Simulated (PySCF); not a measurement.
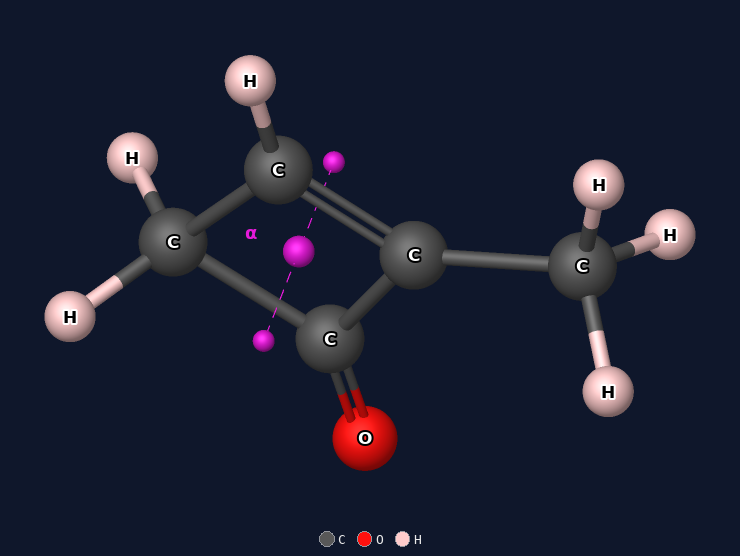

The small points mark where nucleus-independent chemical shifts (NICS) were computed: at the centre of each lettered ring and 1 Å above and below it. Computed geometry: GFN2-xTB optimisation. No frequency run is at hand to confirm it as a minimum. Properties computed with GIAO PBE0/pcSseg-1 NMR shielding, non-relativistic, gas phase (PySCF 2.14.0).

Give NICS(0), NICS(1) and the out-of-plane component NICS(1)zz for each ring (means of the two sides).

```json
{"ring": "α", "members": "C4", "NICS(0)": "5.9", "NICS(1)": "−2.4", "NICS(1)zz": "0.9"}
```

Values in ppm.

Time and hardware: a run of the PBE0/pcSseg-1 NMR shielding calculation behind this (12 atoms in its input) needed 14 s on one thread of Arm Neoverse V1, with a peak memory of 0.64 GiB. The host was shared, so the time is rough.
